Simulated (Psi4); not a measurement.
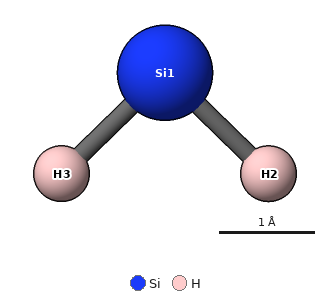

Fig. 1: The structure as given in the input (ball-and-stick view, seen on its broad side; atoms are numbered from 1 in the order of the input). Bond lengths as drawn: H–Si 1.53 Å.

**SiH₂: geometry relaxation (part 1 of 2)**

The run: geometry relaxation of SiH₂, SMILES [SiH2]. Method and program: PBE0/def2-TZVPP, RKS (Psi4 1.11).

The geometry comes from this level: PBE0-D4/def2-TZVP.

The input (input.inp):
```
memory 1.6 GB

molecule system {
  0 1
  Si    -0.92823347     0.88552566    -0.40364550
  H      1.58793686     1.09339554     0.98738190
  H     -0.65970339    -1.97892120    -0.58373640
  units au
  symmetry c1
}

set basis def2-TZVPP
set reference rks
set puream true
set scf_type pk
set dft_radial_points 99
set dft_spherical_points 590
set g_convergence gau_tight
set geom_maxiter 50

e_tot, wfn = opt('pbe0', return_wfn=True)
```

Machine: 1 thread of AMD EPYC (Zen 3), 192 GiB of memory available, shared host.

Run as:
```bash
psi4 input.inp input.out -n 1
```

What the program printed:
```
Psi4 1.11 release

gradient() will perform analytic gradient computation.

   => Loading Basis Set <=

    Name: DEF2-TZVPP
    Role: ORBITAL
    Keyword: BASIS

         ---------------------------------------------------------
                                   SCF
                              RKS Reference
                        1 Threads,   1525 MiB Core
         ---------------------------------------------------------

  ==> Geometry <==

    Molecular point group: c1
    Full point group: Cs

    Geometry (in Bohr), charge = 0, multiplicity = 1:

       Center              X                  Y                   Z               Mass
    ------------   -----------------  -----------------  -----------------  -----------------
         SI          -0.101645955390     0.089712837098    -0.000000000000    27.976926534650
         H            2.773356345682     0.298619545863     0.000000000000     1.007825032230
         H            0.048305486021    -2.789021522844    -0.000000000000     1.007825032230

  Running in c1 symmetry.

  Rotational constants: A =      7.86762  B =      7.04414  C =      3.71657 [cm^-1]
  Rotational constants: A = 235865.19166  B = 211177.93881  C = 111419.95395 [MHz]
  Nuclear repulsion =    9.956246047361175

  Charge       = 0
  Multiplicity = 1
  Electrons    = 16
  Nalpha       = 8
  Nbeta        = 8

  ==> Algorithm <==

  SCF Algorithm Type is PK.
  DIIS enabled.
  MOM disabled.
  Fractional occupation disabled.
  Guess Type is SAD.
  Energy threshold   = 1.00e-08
  Density threshold  = 1.00e-08
  Integral threshold = 1.00e-12

  ==> Primary Basis <==

  Basis Set: DEF2-TZVPP
    Blend: DEF2-TZVPP
    Number of shells: 26
    Number of basis functions: 70
    Number of Cartesian functions: 78
    Spherical Harmonics?: true
    Max angular momentum: 3

  ==> DFT Potential <==

   => LibXC <=

    Version 7.1.2

   => Composite Functional: PBE0 <=

    PBE0 Hyb-GGA Exchange-Correlation Functional

    Deriv               =              1
    GGA                 =           TRUE
    Meta                =          FALSE

    Exchange Hybrid     =           TRUE
    MP2 Hybrid          =          FALSE

   => Exchange Functionals <=

    0.7500   Perdew, Burke & Ernzerhof

   => Exact (HF) Exchange <=

    0.2500               HF

   => Correlation Functionals <=

    1.0000   Perdew, Burke & Ernzerhof

   => LibXC Density Thresholds  <==

    XC_HYB_GGA_XC_PBEH:  1.00E-15

   => Molecular Quadrature <=

    Radial Scheme          =       TREUTLER
    Pruning Scheme         =           NONE
    Nuclear Scheme         =       TREUTLER

    Blocking Scheme        =         OCTREE
    BS radius alpha        =              1
    Pruning alpha          =              1
    Radial Points          =             99
    Spherical Points       =            590
    Total Points           =         168275
    Total Blocks           =           1306
    Max Points             =            256
    Max Functions          =             70
    Weights Tolerance      =       1.00E-15

  ==> Integral Setup <==

  Using in-core PK algorithm.
   Calculation information:
      Number of atoms:                   3
      Number of AO shells:              26
      Number of primitives:             43
      Number of atomic orbitals:        78
      Number of basis functions:        70

      Integral cutoff                 1.00e-12
      Number of threads:                 1

  Performing in-core PK
  Using 6177710 doubles for integral storage.
  We computed 61776 shell quartets total.
  Whereas there are 61776 unique shell quartets.

  ==> DiskJK: Disk-Based J/K Matrices <==

    J tasked:                  Yes
    K tasked:                  Yes
    wK tasked:                  No
    Memory [MiB]:              828
    Schwarz Cutoff:          1E-12

  Cached 100.0% of DFT collocation blocks in 0.308 [GiB].

  Minimum eigenvalue in the overlap matrix is 5.7907506957E-03.
  Reciprocal condition number of the overlap matrix is 1.2732501205E-03.
    Using symmetric orthogonalization.

  ==> Pre-Iterations <==

  SCF Guess: Superposition of Atomic Densities via on-the-fly atomic UHF (no occupation information).

   -------------------------
    Irrep   Nso     Nmo
   -------------------------
     A         70      70
   -------------------------
    Total      70      70
   -------------------------

  ==> Iterations <==

                        Total Energy        Delta E     RMS |[F,P]|

   @RKS iter SAD:  -290.09222260892869   -2.90092e+02   0.00000e+00
   @RKS iter   1:  -290.46350770906827   -3.71285e-01   3.82997e-03 DIIS/ADIIS
   @RKS iter   2:  -290.48176206599226   -1.82544e-02   2.03218e-03 DIIS/ADIIS
   @RKS iter   3:  -290.48644306512438   -4.68100e-03   8.97278e-05 DIIS
   @RKS iter   4:  -290.48645954669655   -1.64816e-05   2.17000e-05 DIIS
   @RKS iter   5:  -290.48646117014403   -1.62345e-06   4.36600e-06 DIIS
   @RKS iter   6:  -290.48646123401880   -6.38748e-08   3.15364e-07 DIIS
   @RKS iter   7:  -290.48646123437823   -3.59421e-10   2.99101e-08 DIIS
   @RKS iter   8:  -290.48646123438124   -3.01270e-12   5.77243e-09 DIIS
  Energy and wave function converged.

  ==> Post-Iterations <==

   Electrons on quadrature grid:
      Ntotal   =   16.0000001177 ; deviation = 1.177e-07

    Orbital Energies [Eh]
    ---------------------

    Doubly Occupied:

       1A    -66.272674     2A     -5.349149     3A     -3.688341
       4A     -3.679740     5A     -3.677236     6A     -0.521437
       7A     -0.338252     8A     -0.252607

    Virtual:

       9A     -0.114000    10A      0.030517    11A      0.068147
      12A      0.165478    13A      0.178250    14A      0.197768
      15A      0.202448    16A      0.204141    17A      0.208027
      18A      0.211723    19A      0.300159    20A      0.373389
      21A      0.445714    22A      0.509510    23A      0.739167
      24A      0.777663    25A      0.797672    26A      0.829564
      27A      0.870064    28A      0.925853    29A      0.926268
      30A      0.930632    31A      0.936030    32A      1.003524
      33A      1.106859    34A      1.112265    35A      1.190109
      36A      1.247269    37A      1.301815    38A      1.302364
      39A      1.305797    40A      1.356265    41A      1.375559
      42A      1.465217    43A      1.630622    44A      2.563509
      45A      2.658280    46A      3.201303    47A      3.231548
      48A      3.273177    49A      3.361180    50A      3.431056
      51A      3.441392    52A      3.463783    53A      3.556376
      54A      3.675093    55A      3.720957    56A      3.884982
      57A      3.924314    58A      3.927922    59A      3.969697
      60A      4.349422    61A      4.440596    62A      4.451069
      63A      4.459301    64A      4.459458    65A      4.728710
      66A      5.173618    67A      6.041231    68A      6.317057
      69A      6.558715    70A     11.075088

    Final Occupation by Irrep:
              A
    DOCC [     8 ]
    NA   [     8 ]
    NB   [     8 ]

  @RKS Final Energy:  -290.48646123438124

   => Energetics <=

    Nuclear Repulsion Energy =              9.9562460473611747
    One-Electron Energy =                -421.8485439797607910
    Two-Electron Energy =                 137.6045949998870412
    DFT Exchange-Correlation Energy =     -16.1987583018686436
    Empirical Dispersion Energy =           0.0000000000000000
    VV10 Nonlocal Energy =                  0.0000000000000000
    Total Energy =                       -290.4864612343812382

Computation Completed

Properties will be evaluated at   0.000000,   0.000000,   0.000000 [a0]

Properties computed using the SCF density matrix

 Multipole Moments:

 ------------------------------------------------------------------------------------
     Multipole            Electronic (a.u.)      Nuclear  (a.u.)        Total (a.u.)
 ------------------------------------------------------------------------------------

 L = 1.  Multiply by 2.5417464519 to convert [e a0] to [Debye]
 Dipole X            :         -1.3477825            1.3986185            0.0508359
 Dipole Y            :          1.1895814           -1.2344223           -0.0448409
 Dipole Z            :          0.0000000            0.0000000            0.0000000
 Magnitude           :                                                    0.0677864

 ------------------------------------------------------------------------------------

	total time  =          5 seconds =       0.08 minutes

         ------------------------------------------------------------
                                   SCF GRAD
         ------------------------------------------------------------

  ==> Geometry <==

    Molecular point group: c1
    Full point group: Cs

    Geometry (in Bohr), charge = 0, multiplicity = 1:

       Center              X                  Y                   Z               Mass
    ------------   -----------------  -----------------  -----------------  -----------------
         SI          -0.101645955390     0.089712837098    -0.000000000000    27.976926534650
         H            2.773356345682     0.298619545863     0.000000000000     1.007825032230
         H            0.048305486021    -2.789021522844    -0.000000000000     1.007825032230

  Nuclear repulsion =    9.956246047361175

  ==> Basis Set <==

  Basis Set: DEF2-TZVPP
    Blend: DEF2-TZVPP
    Number of shells: 26
    Number of basis functions: 70
    Number of Cartesian functions: 78
    Spherical Harmonics?: true
    Max angular momentum: 3

  ==> DirectJKGrad: Integral-Direct SCF Gradients <==

    Gradient:                    1
    J tasked:                  Yes
    K tasked:                  Yes
    wK tasked:                  No
    Integrals threads:           1
    Schwarz Cutoff:          1E-12

  ==> DFT Potential <==

   => LibXC <=

    Version 7.1.2

   => Composite Functional: PBE0 <=

    PBE0 Hyb-GGA Exchange-Correlation Functional

    Deriv               =              1
    GGA                 =           TRUE
    Meta                =          FALSE

    Exchange Hybrid     =           TRUE
    MP2 Hybrid          =          FALSE

   => Exchange Functionals <=

    0.7500   Perdew, Burke & Ernzerhof

   => Exact (HF) Exchange <=

    0.2500               HF

   => Correlation Functionals <=

    1.0000   Perdew, Burke & Ernzerhof

   => LibXC Density Thresholds  <==

    XC_HYB_GGA_XC_PBEH:  1.00E-15

   => Molecular Quadrature <=

    Radial Scheme          =       TREUTLER
    Pruning Scheme         =           NONE
    Nuclear Scheme         =       TREUTLER

    Blocking Scheme        =         OCTREE
    BS radius alpha        =              1
    Pruning alpha          =              1
    Radial Points          =             99
    Spherical Points       =            590
    Total Points           =         168275
    Total Blocks           =           1306
    Max Points             =            256
    Max Functions          =             70
    Weights Tolerance      =       1.00E-15

  -Total Gradient:
     Atom            X                  Y                   Z
    ------   -----------------  -----------------  -----------------
       1       -0.000020632201     0.000026299701     0.000000000194
       2       -0.000010656325    -0.000032242969    -0.000000000102
       3        0.000031111101     0.000006100526    -0.000000000091

	total time  =          2 seconds =       0.03 minutes

    			-----------------------------------------

    			 OPTKING 3.0: for geometry optimizations

    			        with contributions from

    			-----------------------------------------

	                            ===> Fragment 1 <==

	 Z (Atomic Numbers)          Masses                          Geom
	      14.000000            27.976927         -0.10164596  0.08971284 -0.00000000
	       1.000000             1.007825          2.77335635  0.29861955  0.00000000
	       1.000000             1.007825          0.04830549 -2.78902152 -0.00000000

	 - Coordinate -           - BOHR/RAD -       - ANG/DEG -
	 R(1,2)           =         2.882582           1.525397
	 R(1,3)           =         2.882637           1.525426
	 B(2,1,3)         =         1.591290          91.174182

	        --- Internal Coordinate Step in ANG or DEG, aJ/ANG or AJ/DEG ---
	-------------------------------------------------------------------------------
	           Coordinate      Previous         Force          Change          New
	           ----------      --------        ------          ------        ------
	               R(1,2)       1.52540        0.00011        0.00004       1.52544
	               R(1,3)       1.52543        0.00004        0.00001       1.52544
	             B(2,1,3)      91.17418        0.00001        0.03246      91.20664
	-------------------------------------------------------------------------------

	                                 ==> Convergence Check <==

	Measures of convergence in internal coordinates in au.

	Criteria marked as inactive (o), active & met (*), and active & unmet ( ).

	----------------------------------------------------------------------------------------------~
	   Step    Total Energy     Delta E     Max Force     RMS Force      Max Disp      RMS Disp   ~
	----------------------------------------------------------------------------------------------~
	  Convergence Criteria              o    1.50e-05 *    1.00e-05 *    6.00e-05 *    4.00e-05 *~
	----------------------------------------------------------------------------------------------~
	     1    -290.48646123   -2.90e+02 o    9.06e-05      5.29e-05      5.66e-04      3.31e-04    ~
	----------------------------------------------------------------------------------------------
```

Run time: the Psi4 run behind this (3 atoms in its input) took 15 s on one thread of AMD EPYC 7R43 (Zen 3). The machine was shared with other jobs.
